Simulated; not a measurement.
## Eu₂Zn₂C: geometry relaxation (part 1 of 3)

- system: Eu₂Zn₂C (slab, 5 atoms in the cell)
- method: DFT PBE, scalar-relativistic, plane waves, PAW, spin-polarised

The input holds or restrains some coordinates. Forces given for the steps count only the free coordinates. It belongs to a series of runs on one base structure; here: C over the place (1/4, 2/4) of the surface cell, its height relaxed. Figures and captions count atoms from 1; the log counts them from 0 in places.

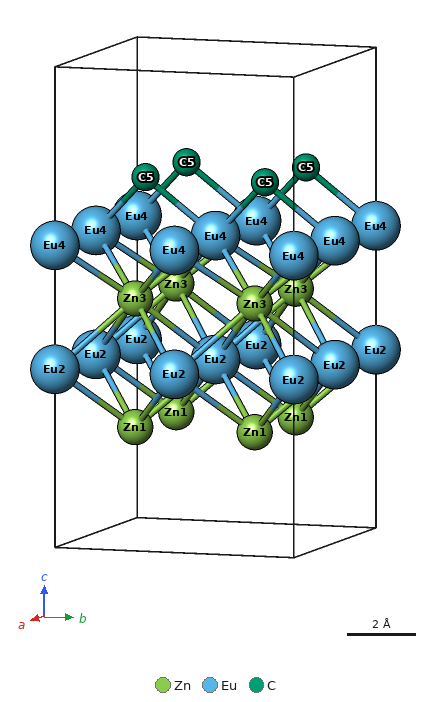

*The structure as given in the input (ball-and-stick view of the 2 × 2 repeat of the cell, with the vacuum cut short, seen slightly off an axis; atoms are numbered from 1 in the order of the input). An atom can appear more than once, as a periodic image.*

## Input
```yaml
crystal:
  lattice:
    - [3.7430777905, 0.0, 0.0]
    - [0.0, 3.7430777905, 0.0]
    - [0.0, 0.0, 24.6146166857]
  atoms:
    - { symbol: Zn, position: [0.5, 0.5, 0.3453232731] }
    - { symbol: Eu, position: [0.0, 0.0, 0.4213569127], spin: 7.52 }
    - { symbol: Zn, position: [0.5, 0.5, 0.5013486028] }
    - { symbol: Eu, position: [0.0, 0.0, 0.5716973063], spin: 7.55 }
    - { symbol: C, position: [0.25, 0.5, 0.6440120623], spin: 2.0 }
basis:
  ecutwfc: 420
kpoints:
  mp_grid: { grid: [8, 8, 1] }
hamiltonian:
  xc: pbe
scf:
  occupations: { method: gaussian, width: 0.1 }
  lower_state_search: "off"
output:
  forces: true
  eigenvalues: true
  populations: true
  write_density: true
  write_potential: true
  elf: true
  volumetric_format: npy
magnetization:
  spin_polarized: true
relax:
  adjacent_minimum: "off"
  f_tol: 0.02
  max_steps: 25
  constraints: [{ sites: [0, 1, 2, 3] }, { site: 4, fix: xy }]
efield:
  axis: 3
  dipole_correction: true
  ramp_width: 0.04
```

Run on 4 threads of Arm Neoverse V1, 24 GiB of memory available, shared host.

Launch command:
```bash
dft run input.yaml --threads 4 --pin off --max-ram 10240MiB --backend cpu --events-out ev --progress --plain --runs-dir out
```

## The program's output
```
Eu: projections on atomic orbitals take those of the free atom [Kr 4d10] 4f7 5s2 5p6 5d0 6s2, of charge +0.00 (hamiltonian.pseudopotentials.projection_atoms); the dataset's partial waves leave at most 1.0e-3 of an orbital's norm unspanned inside its sphere
Engine: dft, aarch64-unknown-linux-gnu
Pseudopotentials: kind: paw
Pseudopotential: Zn, paw, valence charge 12, recommended cutoff 420 eV (normal), Zn.paw
Pseudopotential: Eu, paw, valence charge 17, recommended cutoff 420 eV (normal), Eu.paw
Pseudopotential: C, paw, valence charge 4, recommended cutoff 420 eV (normal), C.paw
Functional definition: PBE
  parameter kappa = 0.804
  parameter beta = 0.06672455060314922
  exchange = pbe_x(kappa = kappa, mu = beta*pi^2/3)
  correlation = pbe_c(beta = beta)
Crystal: 5 atoms, lattice volume = 344.866 Å³
Basis set: ecut = 420 eV, 6691 PW (Γ), exchange–correlation on 54×54×360 points (8 copies of the dense FFT grid, shifted against one another)
Bands: 48, of which v1, the nominal top of the filled ones, is band 31 counted from 1 (30 counted from 0)
Symmetry: 2 space group operations
k-points: 25 of 64 (time reversal used)
Non-local potential: Zn, projectors of the file, l = 0: 2, l = 1: 2, l = 2: 3, l = 3: 1
Non-local potential: Eu, projectors of the file, l = 0: 3, l = 1: 2, l = 2: 2, l = 3: 3
Non-local potential: C, projectors of the file, l = 0: 2, l = 1: 2, l = 2: 1
PAW form: soft (Blöchl's): semilocal exchange-correlation on the pseudo side does not see the compensation charge
PAW one-centre angular grid: Zn, 590 points (default); XC on 64 Gauss nodes
PAW one-centre angular grid: Eu, 590 points (default); XC on 64 Gauss nodes
PAW one-centre angular grid: C, 110 points (default); XC on 64 Gauss nodes
Initial density: superposition of atomic densities (neutral atoms: chi_scale 0, normalization atom)
Starting moments: Σ|m| = 17.07 μB on 3 of 5 sites
Initial wavefunctions: pseudopotential atomic-orbital guess
Functional: x = pbe(κ = 0.804, μ = 0.2195149727645171), c = pbe(β = 0.06672455060314922)
SCF iter   1: F=—  HF=-24414.536675 eV  |F-HF|=—  |Δ(HF+E_count)|=         —  Δρ=1.49e-1 (↑1.49e-1 ↓1.11e-1)  dr2=2.78e1  dr2_m=5.25e1  M=17.060 μB ∫|m|=17.135 μB  β_m=0.30  ethr=3.10e-3  p=0.000 e·Å  D=1.26e-6 V/Å  ΔV_dip=-0.00 eV  dr2_dipole=9.66e0  V_vac-E_F(+/−)=6.24/6.24 eV  ⟨swp⟩=8.2  Hψ=11143  notcnv=0
efield: sawtooth ramp at fractional position 0.9747 (placed from the atoms, in the widest stretch of the axis that holds none; the zero of the levels goes with the place), width 0.0400; the density the first Hamiltonian is built on has a dipole p = 0.000 e·Å; the dipole correction subtracts the counter field D = 1.26e-6 V/Å, which shifts the + side's vacuum level by -0.00 eV against the − side's; the planar-averaged density in the ramp window peaks in size at 5.3e-6 e/Å³
preconditioner: auto → LDOS  [metal: Δε(μ)=0.018 eV  Ē_g=8.965 eV  σ=0.100 eV  W_gap=0.10  n_scr=52 (ndim 8)  ℏωp=15.2 eV  f_vac=0.579  D(μ)=5.40/eV (n_scr^D=16)]
spin=Collinear: LDOS preconditioning applied to the charge; magnetization (m = ρ↑ − ρ↓) channel mixes plain (no charge-response kernel on spin).
SCF iter   2: F=—  HF=-24415.287737 eV  |F-HF|=—  |Δ(HF+E_count)|=   7.51e-1  Δρ=8.49e-2 (↑8.49e-2 ↓8.02e-2)  dr2=2.16e1  dr2_m=2.11e1  M=16.395 μB ∫|m|=16.419 μB  β_m=0.30  ethr=3.10e-3  p=-0.082 e·Å  D=-4.32e-2 V/Å  ΔV_dip=1.06 eV  dr2_dipole=9.01e0  V_vac-E_F(+/−)=6.11/5.05 eV  ⟨swp⟩=4.0  Hψ=6368  notcnv=0  defer=385  κ⁻¹=1.0e0(r=1)
SCF iter   3: F=—  HF=-24416.033579 eV  |F-HF|=—  |Δ(HF+E_count)|=   7.46e-1  Δρ=6.05e-2 (↑6.05e-2 ↓5.72e-2)  dr2=1.12e1  dr2_m=1.07e1  M=16.458 μB ∫|m|=16.471 μB  β_m=0.30  ethr=3.10e-3  p=-0.129 e·Å  D=-6.77e-2 V/Å  ΔV_dip=1.67 eV  dr2_dipole=4.61e0  V_vac-E_F(+/−)=6.11/4.44 eV  ⟨swp⟩=3.0  Hψ=3876  notcnv=0  defer=150  κ⁻¹=4.7e-1(r=2)
SCF iter   4: F=—  HF=-24416.764386 eV  |F-HF|=—  |Δ(HF+E_count)|=   7.31e-1  Δρ=5.33e-2 (↑5.33e-2 ↓4.25e-2)  dr2=3.34e1  dr2_m=2.62e0  M=14.876 μB ∫|m|=14.883 μB  β_m=0.30  ethr=3.10e-3  p=-0.226 e·Å  D=-1.19e-1 V/Å  ΔV_dip=2.92 eV  dr2_dipole=3.43e0  V_vac-E_F(+/−)=5.72/2.79 eV  ⟨swp⟩=4.8  Hψ=6244  notcnv=0  defer=162  κ⁻¹=3.5e-3(r=3)
SCF iter   5: F=—  HF=-24419.298430 eV  |F-HF|=—  |Δ(HF+E_count)|=    2.53e0  Δρ=1.92e-1 (↑1.92e-1 ↓4.36e-2)  dr2=2.67e2  dr2_m=2.23e1  M=11.441 μB ∫|m|=11.562 μB  β_m=0.30  ethr=3.10e-3  p=-0.239 e·Å  D=-1.25e-1 V/Å  ΔV_dip=3.09 eV  dr2_dipole=2.24e1  V_vac-E_F(+/−)=5.14/2.05 eV  ⟨swp⟩=3.5  Hψ=3420  notcnv=0  defer=243  κ⁻¹=1.1e-3(r=4)
SCF iter   6: F=—  HF=-24416.340350 eV  |F-HF|=—  |Δ(HF+E_count)|=    2.96e0  Δρ=5.46e-2 (↑3.04e-2 ↓5.46e-2)  dr2=2.07e1  dr2_m=2.67e0  M=14.774 μB ∫|m|=14.789 μB  β_m=1.00  ethr=3.10e-3  p=-0.184 e·Å  D=-9.63e-2 V/Å  ΔV_dip=2.37 eV  dr2_dipole=3.49e-1  V_vac-E_F(+/−)=5.81/3.44 eV  ⟨swp⟩=4.5  Hψ=6394  notcnv=0  defer=150  κ⁻¹=8.0e-5(r=5)
SCF iter   7: F=—  HF=-24415.722113 eV  |F-HF|=—  |Δ(HF+E_count)|=   6.18e-1  Δρ=4.04e-2 (↑4.04e-2 ↓3.23e-2)  dr2=8.12e-1  dr2_m=4.11e0  M=16.302 μB ∫|m|=16.317 μB  β_m=1.00  ethr=3.10e-3  p=-0.191 e·Å  D=-1.00e-1 V/Å  ΔV_dip=2.47 eV  dr2_dipole=1.98e-1  V_vac-E_F(+/−)=6.04/3.57 eV  ⟨swp⟩=3.0  Hψ=5217  notcnv=0  defer=138  κ⁻¹=6.8e-5(r=6)
SCF iter   8: F=—  HF=-24414.868956 eV  |F-HF|=—  |Δ(HF+E_count)|=   8.53e-1  Δρ=9.13e-3 (↑9.13e-3 ↓2.88e-3)  dr2=2.39e-1  dr2_m=1.02e-1  M=16.432 μB ∫|m|=16.452 μB  β_m=0.30  ethr=1.31e-3  p=-0.180 e·Å  D=-9.42e-2 V/Å  ΔV_dip=2.32 eV  dr2_dipole=5.16e-3  V_vac-E_F(+/−)=5.98/3.66 eV  ⟨swp⟩=3.4  Hψ=5175  notcnv=0  defer=178  κ⁻¹=3.1e-5(r=7)
SCF iter   9: F=—  HF=-24415.921062 eV  |F-HF|=—  |Δ(HF+E_count)|=    1.05e0  Δρ=9.81e-3 (↑9.81e-3 ↓2.50e-3)  dr2=3.51e-1  dr2_m=8.77e-2  M=16.478 μB ∫|m|=16.502 μB  β_m=1.20  ethr=3.86e-4  p=-0.175 e·Å  D=-9.18e-2 V/Å  ΔV_dip=2.26 eV  dr2_dipole=1.46e-3  V_vac-E_F(+/−)=5.93/3.67 eV  ⟨swp⟩=2.5  Hψ=3815  notcnv=0  defer=178
Mixer restart at iter 9: flushing history
spin-set hold released at iteration 9 (site moments contracting): the magnetisation degrees of freedom join the quasi-Newton model from the next iteration; the mixer history was flushed
SCF iter  10: F=—  HF=-24416.181511 eV  |F-HF|=—  |Δ(HF+E_count)|=   2.60e-1  Δρ=5.27e-3 (↑9.46e-4 ↓5.27e-3)  dr2=1.45e-1  dr2_m=1.95e-2  M=16.514 μB ∫|m|=16.544 μB  β_m=0.47  ethr=3.86e-4  p=-0.167 e·Å  D=-8.78e-2 V/Å  ΔV_dip=2.16 eV  dr2_dipole=1.92e-3  V_vac-E_F(+/−)=5.86/3.70 eV  ⟨swp⟩=3.1  Hψ=3362  notcnv=0  defer=176
density mixer auto → msr1: a metal under ldos (density of states about μ 2.47 of a free-electron gas's, 52 screened modes)
SCF iter  11: F=—  HF=-24416.756570 eV  |F-HF|=—  |Δ(HF+E_count)|=   5.75e-1  Δρ=6.93e-3 (↑3.27e-3 ↓6.93e-3)  dr2=8.30e-2  dr2_m=8.01e-2  M=16.528 μB ∫|m|=16.567 μB  β_m=0.69  ethr=2.33e-4  p=-0.149 e·Å  D=-7.82e-2 V/Å  ΔV_dip=1.92 eV  dr2_dipole=4.91e-3  V_vac-E_F(+/−)=5.67/3.74 eV  ⟨swp⟩=3.8  Hψ=5602  notcnv=0  defer=141
SCF iter  12: F=—  HF=-24416.900811 eV  |F-HF|=—  |Δ(HF+E_count)|=   1.44e-1  Δρ=6.13e-3 (↑6.13e-3 ↓3.14e-3)  dr2=3.00e-2  dr2_m=6.72e-2  M=16.483 μB ∫|m|=16.520 μB  β_m=0.81  ethr=1.34e-4  p=-0.142 e·Å  D=-7.45e-2 V/Å  ΔV_dip=1.83 eV  dr2_dipole=1.05e-3  V_vac-E_F(+/−)=5.58/3.75 eV  ⟨swp⟩=3.9  Hψ=5549  notcnv=0  defer=156
SCF iter  13: F=—  HF=-24416.906734 eV  |F-HF|=—  |Δ(HF+E_count)|=   5.92e-3  Δρ=5.09e-4 (↑5.09e-4 ↓1.81e-4)  dr2=1.25e-3  dr2_m=2.91e-4  M=16.491 μB ∫|m|=16.527 μB  β_m=0.90  ethr=4.85e-5  p=-0.144 e·Å  D=-7.56e-2 V/Å  ΔV_dip=1.86 eV  dr2_dipole=2.25e-4  V_vac-E_F(+/−)=5.62/3.76 eV  ⟨swp⟩=3.1  Hψ=3982  notcnv=0  defer=147
SCF iter  14: F=—  HF=-24416.906793 eV  |F-HF|=—  |Δ(HF+E_count)|=   5.97e-5  Δρ=6.42e-4 (↑6.42e-4 ↓2.06e-4)  dr2=1.91e-3  dr2_m=2.93e-4  M=16.493 μB ∫|m|=16.529 μB  β_m=0.90  ethr=2.02e-6  p=-0.144 e·Å  D=-7.57e-2 V/Å  ΔV_dip=1.86 eV  dr2_dipole=4.68e-5  V_vac-E_F(+/−)=5.62/3.76 eV  ⟨swp⟩=2.2  Hψ=3821  notcnv=0  defer=139
SCF iter  15: F=—  HF=-24416.906708 eV  |F-HF|=—  |Δ(HF+E_count)|=   8.49e-5  Δρ=2.72e-4 (↑2.72e-4 ↓1.66e-4)  dr2=5.49e-4  dr2_m=2.46e-5  M=16.496 μB ∫|m|=16.532 μB  β_m=0.64  ethr=2.02e-6  p=-0.144 e·Å  D=-7.55e-2 V/Å  ΔV_dip=1.86 eV  dr2_dipole=3.70e-5  V_vac-E_F(+/−)=5.62/3.76 eV  ⟨swp⟩=2.2  Hψ=3238  notcnv=0  defer=139
SCF iter  16: F=—  HF=-24416.906596 eV  |F-HF|=—  |Δ(HF+E_count)|=   1.13e-4  Δρ=5.52e-5 (↑5.52e-5 ↓4.77e-5)  dr2=1.59e-5  dr2_m=6.92e-6  M=16.493 μB ∫|m|=16.529 μB  β_m=0.69  ethr=8.86e-7  p=-0.144 e·Å  D=-7.55e-2 V/Å  ΔV_dip=1.86 eV  dr2_dipole=4.13e-6  V_vac-E_F(+/−)=5.61/3.76 eV  ⟨swp⟩=2.0  Hψ=2828  notcnv=0  defer=139
SCF iter  17: F=—  HF=-24416.906603 eV  |F-HF|=—  |Δ(HF+E_count)|=   7.25e-6  Δρ=7.29e-5 (↑7.29e-5 ↓2.38e-5)  dr2=2.76e-5  dr2_m=6.08e-6  M=16.494 μB ∫|m|=16.530 μB  β_m=0.69  ethr=1.61e-8  p=-0.144 e·Å  D=-7.55e-2 V/Å  ΔV_dip=1.86 eV  dr2_dipole=4.69e-6  V_vac-E_F(+/−)=5.61/3.76 eV  ⟨swp⟩=25.3  Hψ=29076  notcnv=0
iter 18 did not close the SCF: its close was put off until two iterations running show no level that it waits for move by more than its bar (scf_convergence_deferred on its scf_iter line)
SCF iter  18: F=-24416.906605 eV  HF=-24416.906605 eV  |F-HF|=3.26e-7  |Δ(HF+E_count)|=   2.44e-6  Δρ=1.74e-5 (↑1.74e-5 ↓1.30e-5)  dr2=9.58e-7  dr2_m=5.06e-7  M=16.495 μB ∫|m|=16.531 μB  β_m=0.72  ethr=1.61e-8  p=-0.144 e·Å  D=-7.54e-2 V/Å  ΔV_dip=1.86 eV  dr2_dipole=5.01e-8  V_vac-E_F(+/−)=5.61/3.76 eV  ⟨swp⟩=13.5  Hψ=21037  notcnv=0
SCF iter  19: F=-24416.906601 eV  HF=-24416.906607 eV  |F-HF|=5.33e-6  |Δ(HF+E_count)|=   1.20e-6  Δρ=3.34e-5 (↑3.34e-5 ↓1.04e-5)  dr2=4.72e-6  dr2_m=1.05e-6  M=16.496 μB ∫|m|=16.532 μB  ethr=1.54e-9  p=-0.144 e·Å  D=-7.54e-2 V/Å  ΔV_dip=1.86 eV  dr2_dipole=4.57e-7  V_vac-E_F(+/−)=5.61/3.76 eV  ⟨swp⟩=11.4  Hψ=19052  notcnv=0
SCF 1 converged in 19 iterations: F = -24416.906601 eV  dr2 = 4.72e-6
  greatest PAW one-centre occupation: 1.001 electrons in one spin orbital (limit 2), on the Eu atom at site 1 (counted from 0), in its partial waves of l = 0
relax step   1: F+E_penalty+E_count = -24416.90660133 eV  Δ(F+E_penalty+E_count) = +0.000e0 eV  max|allowed force component| = 1.604e0 eV/Å  Δτ_max = 0.0000 Å  (19 SCF iters, dr2 threshold 1.00e-5 eV, accepted)
Initial density: handed on by an earlier stage of this run
Starting moments: Σ|m| = 17.07 μB on 3 of 5 sites; this step starts from the density that it was given
Initial wavefunctions: those handed on with the density
iter 1 solved again at ethr=4.73e-4 eV; its pass at ethr=3.10e-3 eV (dr2=2.93e-1 eV) is discarded
```

Cost: the PBE relaxation behind this (5 atoms in its input) took 9.8 min of wall time on 4 threads of Arm Neoverse V1. The machine was shared, and the program was a development build.
